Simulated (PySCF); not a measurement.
# tert-butyl ethyl ether (C6H14O): runs on many settings

Which settings matter for tert-butyl ethyl ether (C6H14O) (`CCOC(C)(C)C`)?

Computed with PySCF 2.14.0, with density-fitted response routines of our own, on a single molecule in the gas phase. Atoms count from 0, in the outputs and in this text.

## 1. The starting structure

21 atoms, charge 0, multiplicity 1; geometry from: GFN2-xTB.

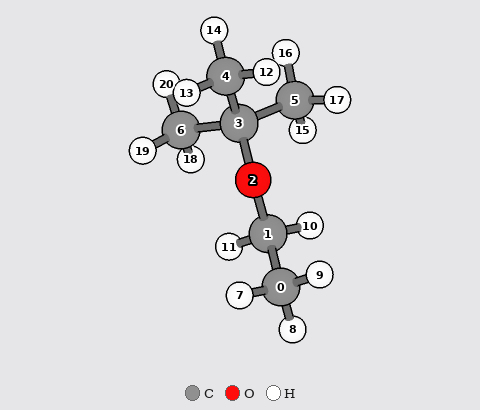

The starting geometry (carbon grey, oxygen red, hydrogen white), atoms numbered.

## 2. NMR shieldings: PBE0/pcSseg-1

Job settings and geometry (Å):

```
{"job": {"kind": "nmr", "xc": "PBE0", "basis": "pcSseg-1"}, "charge": 0, "multiplicity": 1}
C      2.903521    -0.186505     0.241393
C      1.491517    -0.530252    -0.211217
O      0.605388     0.338854     0.458273
C     -0.791116     0.212999     0.198706
C     -1.423692     1.295406     1.079580
C     -1.129034     0.486995    -1.273700
C     -1.329400    -1.165250     0.607316
H      2.987410    -0.311164     1.317078
H      3.621216    -0.836100    -0.252074
H      3.128752     0.847587    -0.002980
H      1.414136    -0.405784    -1.300751
H      1.271412    -1.579278     0.033499
H     -1.029818     2.268332     0.799861
H     -1.172883     1.112640     2.120497
H     -2.503731     1.299538     0.966261
H     -0.781669    -0.319127    -1.916260
H     -2.205989     0.573887    -1.389853
H     -0.664861     1.417033    -1.593890
H     -0.977529    -1.941979    -0.067776
H     -1.007112    -1.404724     1.617816
H     -2.415438    -1.156166     0.578115
```

Level: GIAO PBE0/pcSseg-1 NMR shielding, non-relativistic, gas phase.

On the command line:

```console
$ OMP_NUM_THREADS=1 python probes_run.py task.json out
```

The driver reads the jobs from task.json and runs them one after another.

The log of the run:

```text
coarse grid: 16288 points
cycle   1  E = -311.7234160380  dE =  5.531e-01  |g| = 6.680e-01  |ddm| = 3.700e+00
cycle   2  E = -311.6586915607  dE =  6.472e-02  |g| = 8.999e-01  |ddm| = 1.478e+00
cycle   3  E = -311.8180208830  dE = -1.593e-01  |g| = 1.204e-01  |ddm| = 9.891e-01
cycle   4  E = -311.8206502760  dE = -2.629e-03  |g| = 3.006e-02  |ddm| = 1.030e-01
cycle   5  E = -311.8208476247  dE = -1.973e-04  |g| = 2.962e-03  |ddm| = 2.645e-02
cycle   6  E = -311.8208492318  dE = -1.607e-06  |g| = 7.235e-04  |ddm| = 2.775e-03
final grid: 153664 points
cycle   7  E = -311.8760884483  dE = -6.327e-05  |g| = 1.333e-02  |ddm| = 3.758e-02
cycle   8  E = -311.8760606843  dE =  2.776e-05  |g| = 1.820e-02  |ddm| = 2.179e-02
cycle   9  E = -311.8761259343  dE = -6.525e-05  |g| = 1.916e-03  |ddm| = 1.293e-02
cycle  10  E = -311.8761266847  dE = -7.504e-07  |g| = 2.048e-04  |ddm| = 1.996e-03
cycle  11  E = -311.8761266932  dE = -8.469e-09  |g| = 6.850e-05  |ddm| = 2.866e-04
cycle  12  E = -311.8761266941  dE = -9.139e-10  |g| = 2.735e-05  |ddm| = 8.351e-05
converged SCF energy = -311.8761266941

GIAO shielding tensors (ppm)
atom      isotropic    diamagn.    paramagn.     s11        s22        s33       span
  0 C      168.276     246.641     -78.365    153.127    165.287    186.414     33.287
  1 C      126.401     246.458    -120.057    102.134    110.754    166.313     64.179
  2 O      245.911     401.647    -155.736    212.871    220.283    304.578     91.707
  3 C      112.421     240.114    -127.693     88.214     94.195    154.853     66.639
  4 C      152.888     248.153     -95.265    130.885    141.153    186.627     55.742
  5 C      159.523     250.339     -90.816    136.530    154.284    187.754     51.224
  6 C      159.654     250.203     -90.549    136.695    154.439    187.827     51.132
  7 H       30.342      29.742       0.600     26.215     28.823     35.987      9.772
  8 H       30.706      27.909       2.797     26.568     27.742     37.808     11.241
  9 H       30.340      29.848       0.492     26.215     28.819     35.986      9.771
 10 H       28.138      32.852      -4.714     22.574     29.387     32.455      9.881
 11 H       28.136      32.746      -4.611     22.568     29.382     32.457      9.889
 12 H       30.297      31.258      -0.961     27.038     28.172     35.680      8.642
 13 H       30.298      31.224      -0.926     27.035     28.162     35.697      8.662
 14 H       30.892      31.169      -0.277     27.288     28.485     36.902      9.615
 15 H       30.048      32.517      -2.469     26.263     28.934     34.946      8.683
 16 H       30.714      31.769      -1.055     27.270     28.572     36.300      9.030
 17 H       30.629      32.065      -1.436     27.549     27.792     36.548      8.999
 18 H       30.052      32.418      -2.366     26.263     28.948     34.944      8.681
 19 H       30.637      31.902      -1.265     27.544     27.802     36.566      9.023
 20 H       30.720      31.618      -0.899     27.270     28.574     36.315      9.044
```

Run time: 36 s. Hardware: 1 thread of Intel Xeon Platinum 8488C, shared host; peak memory 0.85 GiB.

The references, computed at this level on geometries of the same kind, shield at (ppm): 1H TMS 31.72, 13C TMS 186.9, 17O H2O 336.1. Their shielding less the atom's gives the shift. The references are single molecules in the gas phase, so shifts against H2O, NH3, PH3, H3PO4 or CFCl3 are not on the usual liquid scales and can be off by tens of ppm. Atoms listed in one row are averaged.

| atoms | environment | σ (ppm) | δ (ppm) | δ scaled to CDCl3 |
| --- | --- | --- | --- | --- |
| C3 | fully substituted sp3 carbon bonded to O | 112.4 | 74.5 | 70.8 |
| C1 | sp3 CH2 bonded to O | 126.4 | 60.5 | 57.2 |
| C4, C5, C6 | methyl carbon | 157.4 | 29.6 | 26.9 |
| C0 | methyl carbon | 168.3 | 18.6 | 16.3 |
| H10, H11 | hydrogen on an sp3 CH2 bonded to O | 28.14 | 3.58 | 3.48 |
| H7, H8, H9 | hydrogen on a methyl carbon | 30.46 | 1.25 | 1.29 |
| H12, H13, H14, H15, H16 and 4 more | hydrogen on a methyl carbon | 30.48 | 1.24 | 1.27 |
| O2 | ether oxygen | 245.9 | 90.2 | – |

The scaled column applies a straight-line fit of computed shieldings to shifts measured in CDCl3 (root-mean-square error 0.16 ppm for H, 1.9 ppm for C).

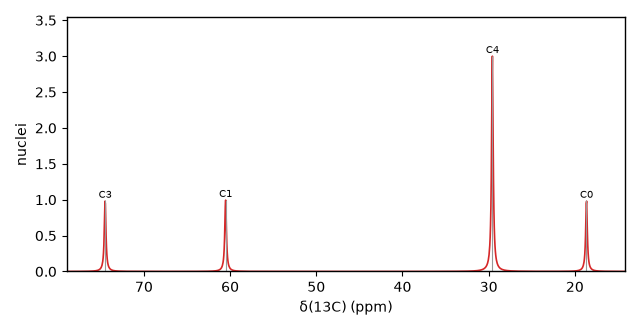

13C lines at the computed shifts, without couplings. Lines are broadened to a width of 0.22 ppm (Lorentzian).

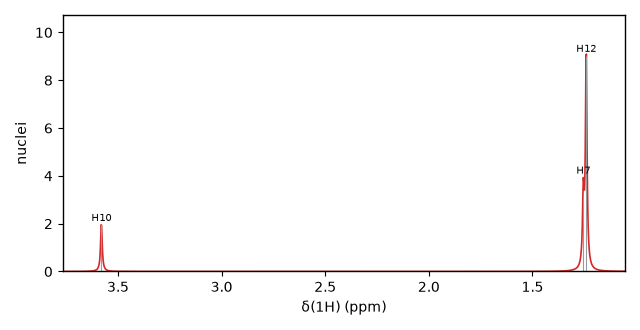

1H lines at the computed shifts, without couplings. Lines are broadened to a width of 0.01 ppm (Lorentzian).

Charges from the same density, by scheme (e):

| atoms | Mulliken | IAO | Hirshfeld | ESP fit |
| --- | --- | --- | --- | --- |
| C0 | -0.27 | -0.42 | -0.12 | -0.43 |
| C1 | 0.02 | -0.04 | 0.00 | 0.41 |
| O2 | -0.51 | -0.41 | -0.13 | -0.53 |
| C3 | -0.22 | 0.24 | 0.10 | 0.75 |
| C4, C5, C6 | -0.18 | -0.43 | -0.13 | -0.56 |

ESP fit charges:

C0 -0.43; C1 0.41; O2 -0.53; C3 0.75; C4 -0.66; C5 -0.51; C6 -0.50; H7 0.12; H8 0.09; H9 0.12; H10 -0.03; H11 -0.03; H12 0.16; H13 0.16; H14 0.16; H15 0.10; H16 0.13; H17 0.13; H18 0.10; H19 0.13; H20 0.12

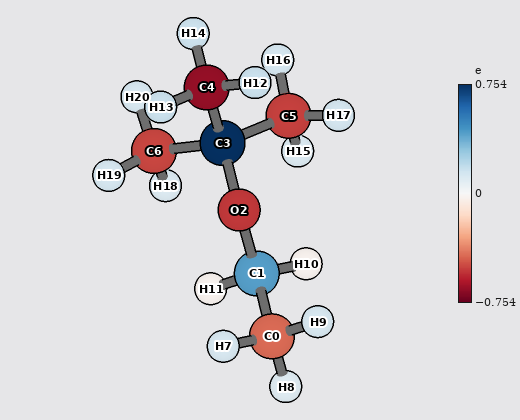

ESP fit charges, as colours on the atoms.

Mayer bond orders: C0–C1 1.08, C1–O2 0.92, O2–C3 0.90, C3–C4 1.02, C3–C5 1.01, C3–C6 1.01.

The fields below are evaluated on a grid from the run's orbitals.

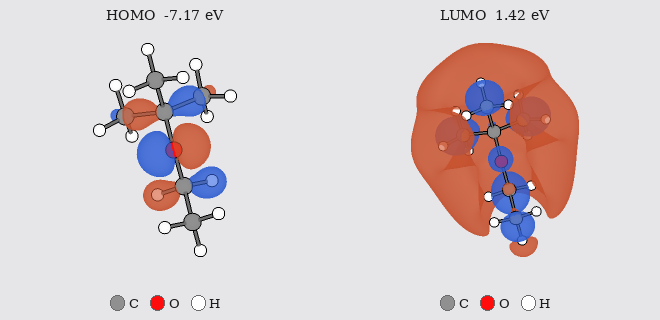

PBE0/pcSseg-1 orbitals near the gap, drawn at the value that encloses 70 % of each; the two colours are the two signs.

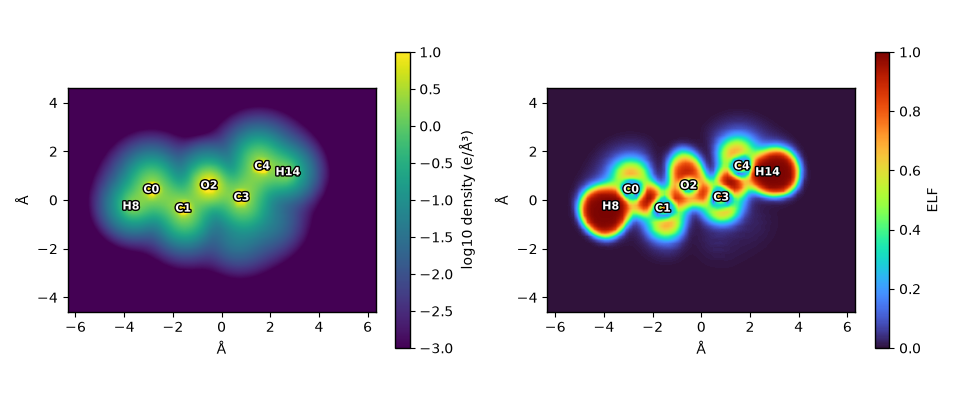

Density (left) and ELF (right) in a plane through or near 7 of the atoms.

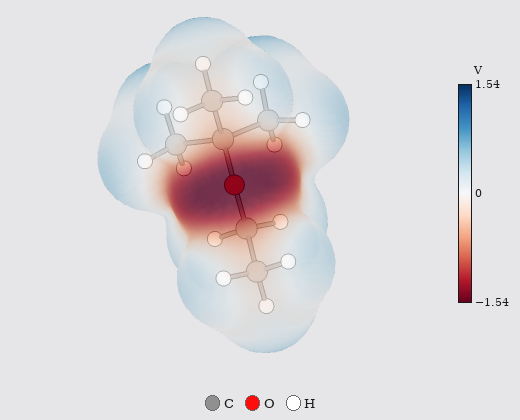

The potential that a unit positive charge feels on the 0.002 e/bohr³ surface, from -1.54 V near O2 to 0.62 V near H20.

## 3. Excited states and response: PBE0/def2-SVPD

Same as in step 2 but for these lines:

```diff
@@ -1,2 +1,2 @@
-{"job": {"kind": "nmr", "xc": "PBE0", "basis": "pcSseg-1"}, "charge": 0, "multiplicity": 1}
+{"job": {"kind": "uv", "xc": "PBE0", "basis": "def2-SVPD", "nstates": 6, "ntriplets": 2}, "charge": 0, "multiplicity": 1}
 C      2.903521    -0.186505     0.241393
```

Method: TDDFT PBE0/def2-SVPD, vertical, gas phase, core orbitals frozen in the response.

The log of the run:

```text
coarse grid: 16288 points
cycle   1  E = -311.5620760902  dE =  4.835e-01  |g| = 6.370e-01  |ddm| = 1.030e+01
cycle   2  E = -311.4925310101  dE =  6.955e-02  |g| = 8.823e-01  |ddm| = 3.187e+00
cycle   3  E = -311.6517220253  dE = -1.592e-01  |g| = 1.247e-01  |ddm| = 1.506e+00
cycle   4  E = -311.6547118073  dE = -2.990e-03  |g| = 2.914e-02  |ddm| = 2.564e-01
cycle   5  E = -311.6549057362  dE = -1.939e-04  |g| = 3.064e-03  |ddm| = 1.164e-01
cycle   6  E = -311.6549076686  dE = -1.932e-06  |g| = 7.254e-04  |ddm| = 1.167e-02
final grid: 153664 points
cycle   7  E = -311.7088032653  dE = -8.147e-05  |g| = 1.240e-02  |ddm| = 4.624e-01
cycle   8  E = -311.7087793602  dE =  2.391e-05  |g| = 1.675e-02  |ddm| = 1.007e-01
cycle   9  E = -311.7088371911  dE = -5.783e-05  |g| = 1.910e-03  |ddm| = 3.278e-02
cycle  10  E = -311.7088379662  dE = -7.751e-07  |g| = 2.617e-04  |ddm| = 3.367e-03
cycle  11  E = -311.7088379810  dE = -1.485e-08  |g| = 8.394e-05  |ddm| = 1.715e-03
cycle  12  E = -311.7088379825  dE = -1.505e-09  |g| = 3.116e-05  |ddm| = 3.533e-04
cycle  13  E = -311.7088379828  dE = -2.256e-10  |g| = 3.296e-06  |ddm| = 1.038e-04
converged SCF energy = -311.7088379828

Static polarisability (au): isotropic 79.718, principal 74.891 75.746 88.517

Singlet excitations
state   eV       nm        f      main configurations
  1   6.8311    181.5   0.00141   H->L 0.98
  2   7.4635    166.1   0.01010   H->L+1 0.96
  3   7.7514    160.0   0.00776   H->L+2 0.95
  4   7.8066    158.8   0.01008   H->L+3 0.97
  5   8.1059    153.0   0.01772   H-1->L 0.98
  6   8.2725    149.9   0.00137   H->L+4 0.87, H->L+5 0.08

Triplet excitations (Tamm-Dancoff, eV): 6.7403 7.3461
```

It took 56 s on 1 thread of Intel Xeon Platinum 8488C, shared host; peak memory 0.99 GiB.

The orbitals next to the gap, with their largest atomic shares:

| orbital | eV | atoms |
| --- | --- | --- |
| HOMO−3 | -9.56 | C4 17 %, C3 16 %, O2 12 % |
| HOMO−2 | -9.47 | C3 15 %, C5 13 %, C6 13 % |
| HOMO−1 | -8.46 | O2 38 %, C3 13 %, C1 10 % |
| HOMO | -7.25 | O2 56 %, C1 10 %, C3 7 % |
| LUMO | 0.68 | C6 12 %, C5 12 %, C1 8 % |
| LUMO+1 | 1.24 | C0 20 %, H8 11 %, C1 9 % |
| LUMO+2 | 1.59 | O2 11 %, C0 9 %, C4 9 % |

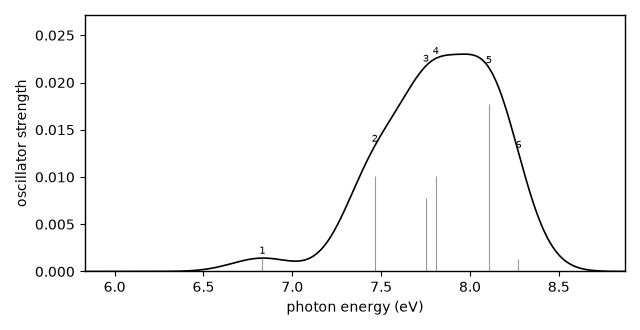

Absorption spectrum from the 6 singlet states computed; above the last one it falls off for lack of states. Lines are broadened to a width of 0.40 eV (Gaussian).

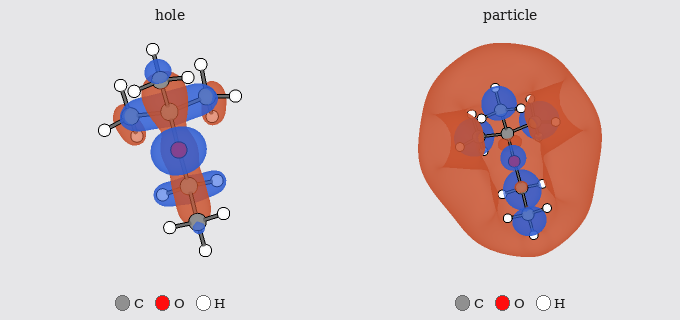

Leading natural transition orbitals of singlet state 5: the electron leaves the hole (left) for the particle orbital (right).

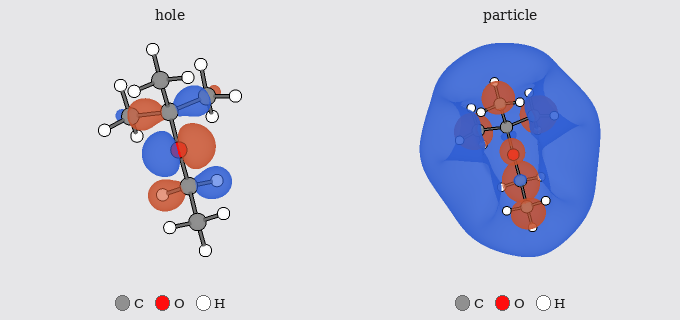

Leading natural transition orbitals of singlet state 1: the electron leaves the hole (left) for the particle orbital (right).

Ground-state properties from the same run:

| property | computed |
| --- | --- |
| dipole moment (D) | 1.18 |
| polarisability (Å³) | 11.81 |
| HOMO–LUMO gap (eV) | 7.93 |
| −ε(HOMO) (eV) | 7.24 |

(Continued in part 2 of 3.)
